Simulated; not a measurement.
# Te2Pd monolayer (2H) under uniaxial strain along the armchair direction, normal to a, with the width clamped, part 2 of 2

Wanted: the shifts of the zone-centre modes of Te2Pd monolayer (2H) with strain.

DFT LDA, scalar-relativistic, plane waves, PAW; PAW set soft_1.

So far. Step 4 (Tight relaxation): The largest force component left is 0.036 meV/Å, within the tolerances set.

### 5. Zone-centre response at rest

The force constants come from the linear response of the density to a displacement.

The modes at rest are the reference of the series.

input.yaml reads:

```yaml
crystal:
  lattice:
    - [3.7503792358, 0.0, 0.0]
    - [-1.8751896179, 3.2479236921, 0.0]
    - [0.0, 0.0, 31.0]
  atoms:
    - { symbol: Pd, position: [0.3333333333, 0.6666666667, 0.3225806452] }
    - { symbol: Te, position: [0.6666666667, 0.3333333333, 0.3726084385] }
    - { symbol: Te, position: [0.6666666667, 0.3333333333, 0.2725528518] }
  periodic: [true, true, false]
kpoints:
  mp_grid: { grid: [15, 15, 1] }
hamiltonian:
  xc: lda
  pseudopotentials: { kind: paw, paw: { folder: soft_1 }, xc_functional: pbe }
scf:
  occupations: { method: methfessel_paxton, width: 0.2 }
output:
  eigenvalues: true
phonons:
  method: dfpt
```

On the command line:

```
dft run input.yaml --threads 4 --pin off --max-ram 16384MiB --backend cpu --events-out ev --progress --plain --runs-dir out
```

Numbers of over 12 decimals in the logs are rounded to 6 here.

What it wrote:

```text
Warning: crystal.symmetry: narrowed to the stabiliser of the run's FFT grids — unitary ops 12 → 6. A phonons.method: dfpt run fills in the rows of the dynamical matrix that it does not solve by its symmetry operations, which is exact only for operations that map its FFT grids onto themselves: filled in by any other, the frequencies could depend on the order in which like atoms are typed, or, by more than the grids' own error, on where the crystal sits among the grids' points. Excluded: 6 operations. The run can therefore solve more perturbations, solve them on more k-points, or both, and cost more. [rest of the remark cut]
[...]
Crystal: 3 atoms, lattice volume = 377.609 Å³
Basis set: ecut = 420 eV, 7411 PW (Γ), exchange–correlation on 54×54×432 points (8 copies of the dense FFT grid, shifted against one another)
Bands: 30, of which v1, the nominal top of the filled ones, is band 25 counted from 1 (24 counted from 0)
Symmetry: 12 space group operations
k-points: 64 of 225 (irreducible under 2 space group operations, time reversal used)
[...]
SCF iter   1: F=—  HF=-20502.262262 eV  |F-HF|=—  |Δ(HF+E_count)|=         —  Δρ=6.16e-2  dr2=2.21e1  ethr=3.10e-3  ⟨swp⟩=16.5  Hψ=14388  notcnv=0
[...]
SCF iter  13: F=-20499.276170 eV  HF=-20499.276170 eV  |F-HF|=3.27e-11  |Δ(HF+E_count)|=  7.49e-10  S|Δr|=    0.00e0  Δρ=2.34e-8  dr2=2.64e-12  ethr=1.00e-12  ⟨swp⟩=17.7  Hψ=15486  notcnv=0
SCF 1 converged in 13 iterations: F = -20499.276170 eV  dr2 = 2.64e-12
[...]
DFPT response loops at Γ: preconditioner auto → none (partly filled bands, converged f_vac=0.766); β = 0.50; Broyden in place of MSR1
SCF converged after 13 iterations
[...]
Free energy (F): -20499.276170 eV
[...]
Internal energy: -20499.268836 eV  (E = F + TS)
E sigma→0 (E₀):  -20499.274336 eV
Entropy (-TS):   -0.007334 eV (-2.445 meV/atom)
Fermi energy:    -4.515482 eV
[...]
--- Band table (eV; the first three rows and the last of 64) ---
  k-point 0: bands = [... 21 lower, -7.1524, -5.8121, -3.3156, -3.3156, -3.1550, -3.1550, -0.9724 (-0.9727°), -0.3714, ... 1 higher]
  k-point 1: bands = [... 21 lower, -7.1737, -5.7402, -3.6924, -3.4528, -3.4515, -3.1552, -0.8265 (-0.8270°), -0.3032, ... 1 higher]
  k-point 2: bands = [... 21 lower, -7.2490, -5.5722, -4.4552, -4.0958, -3.8104, -3.1564, -0.5947 (-0.5953°), -0.1141, ... 1 higher]
  k-point 63: bands = [... 21 lower, -7.8957, -6.9074, -6.8477, -5.9304, -4.4269, -3.3414, -0.5616, 1.1490, ... 1 higher]
  ° read free of the cell's end (the report's vacuum.weakly_bound_levels)
--- Phonons (Γ-DFPT): 6 representative perturbations + reference, on 64 of 225 k-points (Σ response iterations 28) ---
  ASR residual: 3.252e-5 → 0.000e0 eV/Å²; symmetrization residual: 1.568e-5 eV/Å²
  The last average, over the group as it would stand without the narrowing to the FFT grids, took up to 5.806e-6 eV/Å² of the zone centre's force constants
  ASR residual per site (eV/Å²): 3.25e-5 1.77e-5 1.87e-5
  Γ frequencies (cm⁻¹): 0.00 0.00 0.00 97.62 97.62 149.35 157.29 158.46 158.46
  non-analytic LO–TO correction: not included (Born effective charges unavailable; polar crystals: no LO–TO splitting at Γ)
```

Run time: 3.4 min. Hardware: 4 threads of Arm Neoverse V1, shared host; peak memory 2.2 GiB; 13 min of CPU time.

In the SCF lines HF is the Harris–Foulkes energy and dr2 the Hartree energy of the density residual, in eV; the loop may stop once dr2 is under the threshold and the program's other checks hold. Hψ counts applications of the Hamiltonian.

This step gave:

- sum-rule residual before enforcement: 3.25e-5 eV/Å²
- point group: -6m2
- highest optical mode at the zone centre (no LO-TO term): 158.5 cm⁻¹
- lowest optical zone-centre mode: 97.62 cm⁻¹

Patterns of degenerate modes are one choice out of their space. Modes at Γ, with each element's share of the kinetic energy:

```tsv
mode	frequency (cm⁻¹)	symmetry	Pd %	Te %
1	0.0	acoustic	29	71
2	0.0	acoustic	29	71
3	0.0	acoustic	29	71
4	97.6	E''	0	100
5	97.6	E''	0	100
6	149.3	A1'	0	100
7	157.3	A2''	71	29
8	158.5	E'	71	29
9	158.5	E'	71	29
```

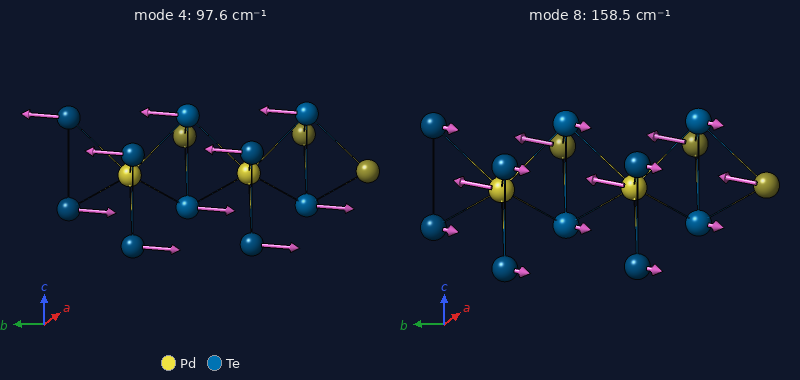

Displacement patterns of modes 4 and 8 at Γ; arrows are exaggerated. 1×2×1 cells are drawn. Some periodic images of atoms are drawn too.

Before it was imposed, the acoustic sum rule was missed by 3.3e-5 eV/Å². Small misses are needed for a sound result but don't prove that mesh and cutoff are converged. The lowest optical mode is real, 97.6 cm⁻¹.

### 6. A member of the series: uniaxial strain of +5 % along the armchair direction, normal to a, with the width clamped

The cell takes a uniaxial strain of +5 % along the armchair direction, normal to a, with the width clamped. The cell is held, and the atoms relax in it.

input.yaml, the sections that differ from step 5:

```yaml
crystal:
  lattice:
    - [3.7503792358, 0.0, 0.0]
    - [-1.8751896179, 3.4103198766, 0.0]
    - [0.0, 0.0, 31.0]
  atoms:
    - { symbol: Pd, position: [0.3383791099, 0.6767582198, 0.3225806452] }
    - { symbol: Te, position: [0.6641437784, 0.3282875568, 0.3709019241] }
    - { symbol: Te, position: [0.6641437784, 0.3282875568, 0.2742593663] }
  periodic: [true, true, false]
output:
  forces: true
  stress: true
  eigenvalues: true
relax:
  adjacent_minimum: "off"
  f_tol: 0.001
  max_steps: 60
# kpoints, hamiltonian, scf: as in step 5
# phonons: removed
```

What it wrote:

```text
[...]
--- Relaxed structure (5 steps of the walk, 4 accepted, 0 SCFs on fresh bases) ---
  F+E_penalty+E_count = -20499.25897664 eV   max|allowed force component| = 1.707e-5 eV/Å
  cell:  # Å, volume = 396.4898 Å³
    - [3.7503792358, 0.0, 0.0]
    - [-1.8751896179, 3.4103198766, 0.0]
    - [0.0, 0.0, 31.0]
  atoms:
    - { symbol: Pd, position: [0.339574, 0.679148, 0.3225806452] }
    - { symbol: Te, position: [0.663546, 0.327093, 0.370459] }
    - { symbol: Te, position: [0.663546, 0.327093, 0.274702] }
[key lines of the parts left out:]
SCF converged after 4 iterations
Free energy (F): -20499.258977 eV
Fermi energy:    -4.326361 eV
P = ½ c Tr σ = -0.3312 N/m
```

It took 2 min on 4 threads; peak memory 1.1 GiB; 7.8 min of CPU time.

Relaxation path:

```tsv
step	energy less that of the first step (eV)	largest force component (eV/Å)
1	0.0000	0.1326
2	0.0031	0.2478
3	-0.0023	0.0235
4	-0.0024	0.0028
5	-0.0024	0.0000
```

Relaxation step 2 was tried and not accepted.

The run keeps the 4 symmetry operations that it works with, so distortions that break them were not tested.

The atoms that moved most (Å):

```tsv
atom	dx	dy	dz	length
Te2	0.000	-0.004	-0.014	0.014
Te3	0.000	-0.004	0.014	0.014
Pd1	0.000	0.008	0.000	0.008
```

Final coordinates:

```xyz
3
Lattice="3.7504 0.0000 0.0000 -1.8752 3.4103 0.0000 0.0000 0.0000 31.0000" Properties=species:S:1:pos:R:3
Pd    0.0000    2.3161   10.0000
Te    1.8752    1.1155   11.4842
Te    1.8752    1.1155    8.5158
```

Numbers from this step:

```yaml
area_per_atom: 4.263 Å²
```

The largest force component left is 0.017 meV/Å.

### 7. Zone-centre modes of the member: uniaxial strain of +5 % along the armchair direction, normal to a, with the width clamped

The zone-centre modes follow for uniaxial strain of +5 % along the armchair direction, normal to a, with the width clamped.

input.yaml, the sections that differ from step 6:

```yaml
crystal:
  lattice:
    - [3.7503792358, 0.0, 0.0]
    - [-1.8751896179, 3.4103198766, 0.0]
    - [0.0, 0.0, 31.0]
  atoms:
    - { symbol: Pd, position: [0.3395737581, 0.6791475163, 0.3225806452] }
    - { symbol: Te, position: [0.6635464543, 0.3270929086, 0.3704593784] }
    - { symbol: Te, position: [0.6635464543, 0.3270929086, 0.274701912] }
  periodic: [true, true, false]
output:
  eigenvalues: true
phonons:
  method: dfpt
# kpoints, hamiltonian, scf: as in step 6
# relax: removed
```

What it wrote:

```text
[...]
Crystal: 3 atoms, lattice volume = 396.490 Å³
Basis set: ecut = 420 eV, 7775 PW (Γ), exchange–correlation on 54×54×432 points (8 copies of the dense FFT grid, shifted against one another)
Bands: 30, of which v1, the nominal top of the filled ones, is band 25 counted from 1 (24 counted from 0)
Symmetry: 4 space group operations
k-points: 64 of 225 (irreducible under 2 space group operations, time reversal used)
[...]
SCF iter   1: F=—  HF=-20502.173002 eV  |F-HF|=—  |Δ(HF+E_count)|=         —  Δρ=5.99e-2  dr2=2.18e1  ethr=3.10e-3  ⟨swp⟩=16.4  Hψ=14368  notcnv=0
[...]
SCF iter  14: F=-20499.258954 eV  HF=-20499.258954 eV  |F-HF|=4.62e-10  |Δ(HF+E_count)|=   2.17e-9  S|Δr|=    0.00e0  Δρ=1.80e-8  dr2=1.10e-12  ethr=1.00e-12  ⟨swp⟩=16.5  Hψ=15444  notcnv=0
SCF 1 converged in 14 iterations: F = -20499.258954 eV  dr2 = 1.10e-12
[...]
SCF converged after 14 iterations
[...]
Free energy (F): -20499.258954 eV
[...]
Internal energy: -20499.252325 eV  (E = F + TS)
E sigma→0 (E₀):  -20499.257297 eV
Entropy (-TS):   -0.006629 eV (-2.210 meV/atom)
Fermi energy:    -4.326424 eV
[...]
--- Band table (eV; the first three rows and the last of 64) ---
  k-point 0: bands = [... 21 lower, -6.8489, -5.2766, -3.7052, -3.2423, -3.2280, -3.1668, -1.0744 (-1.0745°), -0.5074, ... 1 higher]
  k-point 1: bands = [... 21 lower, -6.8793, -5.2222, -4.0485, -3.5010, -3.3547, -3.1559, -0.8380 (-0.8383°), -0.3625, ... 1 higher]
  k-point 2: bands = [... 21 lower, -6.9826, -5.1178, -4.7362, -4.0439, -3.6883, -3.1264, -0.5585 (-0.5591°), -0.0768, ... 1 higher]
  k-point 63: bands = [... 21 lower, -7.8187, -6.6965, -6.6594, -5.9232, -4.1110, -3.0796, -0.4938, 1.2033, ... 1 higher]
  ° read free of the cell's end (the report's vacuum.weakly_bound_levels)
[...]
ASR residual: 6.970e-5 → 0.000e0 eV/Å²; symmetrization residual: 3.225e-5 eV/Å²
[...]
ASR residual per site (eV/Å²): 6.97e-5 3.14e-5 2.42e-5
  Γ frequencies (cm⁻¹): 0.00 0.00 0.00 95.91 99.18 147.90 147.94 153.83 163.12
[...]
```

Wall time 5.4 min (4 threads); peak memory 2.4 GiB.

Numbers from this step:

```
sum-rule residual before enforcement                    : 6.97e-5 eV/Å²
point group                                             : mm2
highest optical mode at the zone centre (no LO-TO term) : 163.1 cm⁻¹
lowest optical zone-centre mode                         : 95.91 cm⁻¹
```

Patterns of degenerate modes are one choice out of their space. The modes at Γ (shares of kinetic energy by element, %):

```tsv
mode	frequency (cm⁻¹)	symmetry	Pd %	Te %
1	0.0	acoustic	29	71
2	0.0	acoustic	29	71
3	0.0	acoustic	29	71
4	95.9	A2	0	100
5	99.2	B1	1	99
6	147.9	A1	0	100
7	147.9	B1	70	30
8	153.8	B2	71	29
9	163.1	A1	70	30
```

The lowest optical mode is real, 95.9 cm⁻¹, and the highest lies at 163.1 cm⁻¹.

For the highest optical mode at the zone centre (no LO-TO term), step 5 gave 158 cm⁻¹; this run, with strain 5 %, gives 163 cm⁻¹ (+3 %).

### 8. A member of the series: uniaxial strain of -3 % along the armchair direction, normal to a, with the width clamped

The cell takes a uniaxial strain of -3 % along the armchair direction, normal to a, with the width clamped. The cell is held, and the atoms relax in it.

input.yaml, the sections that differ from step 7:

```yaml
crystal:
  lattice:
    - [3.7503792358, 0.0, 0.0]
    - [-1.8751896179, 3.1504859813, 0.0]
    - [0.0, 0.0, 31.0]
  atoms:
    - { symbol: Pd, position: [0.330976993, 0.6619539859, 0.3225806452] }
    - { symbol: Te, position: [0.6678448369, 0.3356896737, 0.3734480039] }
    - { symbol: Te, position: [0.6678448369, 0.3356896737, 0.2717132864] }
  periodic: [true, true, false]
output:
  forces: true
  stress: true
  eigenvalues: true
relax:
  adjacent_minimum: "off"
  f_tol: 0.001
  max_steps: 60
# kpoints, hamiltonian, scf: as in step 7
# phonons: removed
```

What it wrote:

```text
[...]
Crystal: 3 atoms, lattice volume = 366.281 Å³
Basis set: ecut = 420 eV, 7127 PW (Γ)
Bands: 30, of which v1, the nominal top of the filled ones, is band 25 counted from 1 (24 counted from 0)
Symmetry: 4 space group operations
[...]
k-points: 64 of 225 (time reversal used)
[...]
--- Relaxed structure (5 steps of the walk, 4 accepted, 0 SCFs on fresh bases) ---
  F+E_penalty+E_count = -20499.26743951 eV   max|allowed force component| = 4.080e-4 eV/Å
  cell:  # Å, volume = 366.2810 Å³
    - [3.7503792358, 0.0, 0.0]
    - [-1.8751896179, 3.1504859813, 0.0]
    - [0.0, 0.0, 31.0]
  atoms:
    - { symbol: Pd, position: [0.329640, 0.659281, 0.322581] }
    - { symbol: Te, position: [0.668513, 0.337026, 0.373996] }
    - { symbol: Te, position: [0.668513, 0.337026, 0.271165] }
[key lines of the parts left out:]
SCF converged after 4 iterations
Free energy (F): -20499.267440 eV
Fermi energy:    -4.605224 eV
P = ½ c Tr σ = 0.2102 N/m
```

Wall time 1.8 min (4 threads); peak memory 0.99 GiB.

Relaxation path:

```tsv
step	energy less that of the first step (eV)	largest force component (eV/Å)
1	0.0000	0.1454
2	0.0003	0.1595
3	-0.0029	0.0266
4	-0.0030	0.0004
5	-0.0030	0.0004
```

Relaxation step 2 was tried and not accepted.

Forces are held to the 4 operations that the run works with; a distortion that breaks them can't arise in this run.

The atoms that moved most (Å):

```tsv
atom	dx	dy	dz	length
Te2	0.000	0.004	0.017	0.018
Te3	0.000	0.004	-0.017	0.018
Pd1	0.000	-0.008	0.000	0.008
```

Final coordinates:

```
Pd Te
1.0
     3.75038    0.00000    0.00000
    -1.87519    3.15049    0.00000
     0.00000    0.00000   31.00000
Pd Te
1 2
Direct
  0.32964 0.65928 0.32258
  0.66851 0.33703 0.37400
  0.66851 0.33703 0.27117
```

Numbers from this step:

```
area per atom : 3.939 Å²
```

The largest force component left is 0.41 meV/Å.

### 9. Modes of this member: uniaxial strain of -3 % along the armchair direction, normal to a, with the width clamped

The zone-centre modes follow for uniaxial strain of -3 % along the armchair direction, normal to a, with the width clamped.

input.yaml, the sections that differ from step 8:

```yaml
crystal:
  lattice:
    - [3.7503792358, 0.0, 0.0]
    - [-1.8751896179, 3.1504859813, 0.0]
    - [0.0, 0.0, 31.0]
  atoms:
    - { symbol: Pd, position: [0.3296403299, 0.6592806598, 0.3225806452] }
    - { symbol: Te, position: [0.6685131684, 0.3370263367, 0.373995987] }
    - { symbol: Te, position: [0.6685131684, 0.3370263367, 0.2711653034] }
  periodic: [true, true, false]
output:
  eigenvalues: true
phonons:
  method: dfpt
# kpoints, hamiltonian, scf: as in step 8
# relax: removed
```

What it wrote:

```text
[...]
Crystal: 3 atoms, lattice volume = 366.281 Å³
Basis set: ecut = 420 eV, 7127 PW (Γ), exchange–correlation on 54×54×432 points (8 copies of the dense FFT grid, shifted against one another)
Bands: 30, of which v1, the nominal top of the filled ones, is band 25 counted from 1 (24 counted from 0)
Symmetry: 4 space group operations
[...]
k-point 63: bands = [... 21 lower, -7.8548, -7.0348, -6.8531, -5.9105, -4.5777, -3.4787, -0.5804, 1.1227, ... 1 higher]
  ° read free of the cell's end (the report's vacuum.weakly_bound_levels)
[...]
ASR residual: 1.066e-4 → 0.000e0 eV/Å²; symmetrization residual: 2.162e-5 eV/Å²
[...]
ASR residual per site (eV/Å²): 1.07e-4 3.07e-5 2.53e-5
  Γ frequencies (cm⁻¹): 0.00 0.00 0.00 94.44 96.53 132.27 155.04 156.08 157.01
[...]
[key lines of the parts left out:]
SCF converged after 14 iterations
Free energy (F): -20499.267409 eV
Fermi energy:    -4.605264 eV
```

It took 4.9 min on 4 threads; peak memory 2.2 GiB; 19 min of CPU time.

This step gave:

| Quantity | Value |
| --- | --- |
| sum-rule residual before enforcement | 1.07e-4 eV/Å² |
| highest optical mode at the zone centre (no LO-TO term) | 157.0 cm⁻¹ |
| lowest optical zone-centre mode | 94.44 cm⁻¹ |

Patterns of degenerate modes are one choice out of their space. The modes at Γ (shares of kinetic energy by element, %):

```tsv
mode	frequency (cm⁻¹)	symmetry	Pd %	Te %
1	0.0	acoustic	29	71
2	0.0	acoustic	29	71
3	0.0	acoustic	29	71
4	94.4	B1	0	100
5	96.5	A2	0	100
6	132.3	A1	0	100
7	155.0	A1	70	30
8	156.1	B2	71	29
9	157.0	B1	71	29
```

The lowest optical mode is real, 94.4 cm⁻¹, and the highest lies at 157.0 cm⁻¹.

### 10. All members side by side

The members are set side by side, also those not shown above.

Energies are extrapolated to zero smearing, and E0 is that at rest; the cell is clamped and the atoms are relaxed; all runs use 15×15×1 k points and Methfessel-Paxton smearing of 0.2 eV. State of the crystal along the series:

```tsv
strain (%)	E - E0 (meV/atom)
-3	3.265
-2	1.841
-1	0.5033
0	0
1	0.481
2	1.665
3	3.128
4	4.462
5	5.682
```

Optical modes are counted from below at rest and tracked from member to member by their patterns, and modes that stay within 0.3 cm⁻¹ of each other stand once; labels, where given, are those at rest, then, where named, those of the strained cell; the cell is clamped and the atoms are relaxed; all runs use 15×15×1 k points and Methfessel-Paxton smearing of 0.2 eV. Optical modes along the series:

```tsv
strain (%)	optical mode 1 E'' to A2 single part (cm⁻¹)	optical mode 2 E'' single part (cm⁻¹)	optical mode 3 A1' to A1 (cm⁻¹)	optical mode 4 A2'' (cm⁻¹)	optical mode 5 E' single part (cm⁻¹)	optical mode 6 E' to A1 single part (cm⁻¹)
-3	96.53	94.44	132.3	157	156.1	155
-2	97.26	96.28	136.5	157.4	158.3	158.6
-1	97.66	97.36	144.5	157.6	159.3	159.9
0	97.62	97.62	149.3	157.3	158.5	158.5
1	97.31	97.64	148.3	156.3	156.5	157.1
2	96.97	97.89	144.6	154.8	154.4	157.3
3	96.63	98.44	142	152.7	153	158.5
4	96.32	99.01	143.1	150.2	153	160.6
5	95.91	99.18	147.9	147.9	153.8	163.1
```

Value and slope at zero strain of a cubic (a lower polynomial where under five rows exist) through the rows within 2 % of rest. Slopes at rest:

```tsv
mode	frequency (cm⁻¹)	shift per percent of strain (cm⁻¹)
optical mode 1 E'' to A2 single part	97.6	-0.21
optical mode 2 E'' single part	97.6	0.05
optical mode 3 A1' to A1	148.8	1.86
optical mode 4 A2''	157.3	-0.64
optical mode 5 E' single part	158.4	-1.53
optical mode 6 E' to A1 single part	158.6	-1.75
```

### 11. Summary of results

```
members                                                          : 9
highest optical mode at the zone centre (no LO-TO term), at rest : 158.5 cm⁻¹
optical mode 3 A1' to A1, shift per percent                      : 1.86 cm⁻¹
optical mode 4 A2'', shift per percent                           : -0.64 cm⁻¹
optical mode 5 E' single part, shift per percent                 : -1.53 cm⁻¹
optical mode 6 E' to A1 single part, shift per percent           : -1.75 cm⁻¹
```

In words: The strain lowers the symmetry: the level at 158.5 cm⁻¹ splits, into 153.8 and 163.1 cm⁻¹ at +5 %. Within 2 % of rest several modes bend away from a straight line, so single slopes hold only near rest. The width is clamped, so the contraction across the strain that a free sheet shows is left out. These are harmonic frequencies at zero temperature: anharmonic shifts, linewidths and thermal expansion are left out. Spin-orbit coupling is left out, which can matter for the heavy elements here. With no gap, or one that is small against the smearing, the frequencies hang on the k mesh and the smearing, most of all near Kohn anomalies. A semilocal functional can close a gap that the real compound would have, so the metallic treatment may be an artefact of the level. The starting cell was built on a prototype and not taken from a measurement. The PAW files were made for PBE; the program adapts parts of them to the functional of the run, but their partial waves stay those of PBE, an approximation that was not tested in this session. Only the zone centre was solved, so an instability at another wavevector cannot show here.

[Logs are printed without paths, hosts, clocks, repeated set-up lines and the standing remarks that a program may print on its own settings, such as how far it seeks lower states.]

[Hosts, paths, dates, database ids (printed as entryN), source tags and the programs' standing remarks are cut or masked in the printed files.]
